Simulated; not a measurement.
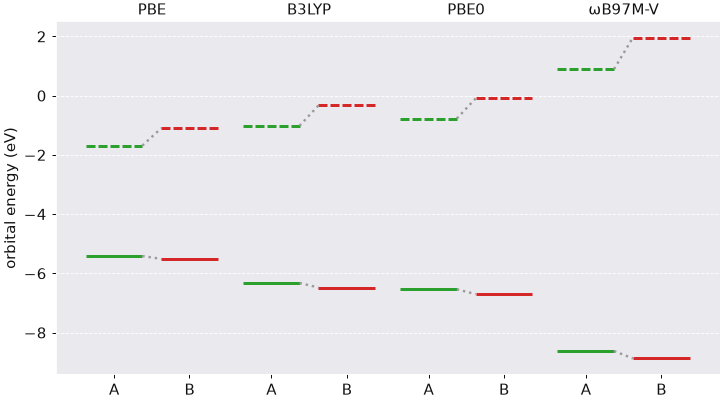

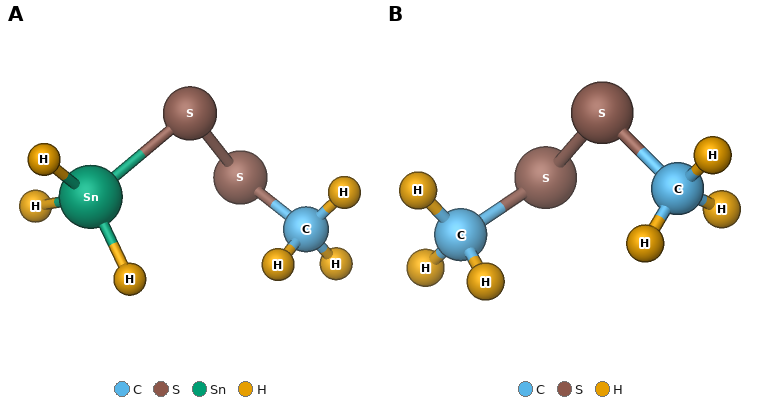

One change: A, CH₆S₂Sn (SMILES CS[S][SnH3]), becomes B, C₂H₆S₂ (SMILES CSSC). SnH₃ on S is replaced by CH₃. HOMO (solid) and LUMO (dashed) computed in def2-TZVPP at PBE0-D4/def2-TZVP geometries, both minima by their frequencies, gas phase. Empty levels above zero depend strongly on the basis.

Question: What does the change do to HOMO and LUMO?

Answer: PBE: the HOMO falls by 0.10 eV, the LUMO rises by 0.59 eV, and the separation goes from 3.73 to 4.41 eV. B3LYP: the HOMO falls by 0.15 eV, the LUMO rises by 0.69 eV, and the separation goes from 5.31 to 6.15 eV. PBE0: the HOMO falls by 0.16 eV, the LUMO rises by 0.68 eV, and the separation goes from 5.77 to 6.61 eV. ωB97M-V: the HOMO falls by 0.25 eV, the LUMO rises by 1.06 eV, and the separation goes from 9.52 to 10.84 eV.

Question: Do the functionals agree on the effect?

Answer: They agree on the direction for both levels; the HOMO shift lies between −0.25 and −0.10 eV and the LUMO shift between 0.59 and 1.06 eV, while the separations themselves differ by up to 6.4 eV between functionals.

Known limits of this run: core potentials past krypton; spin-orbit coupling is left out, and with Sn it can shift these values; one conformer of each flexible molecule.
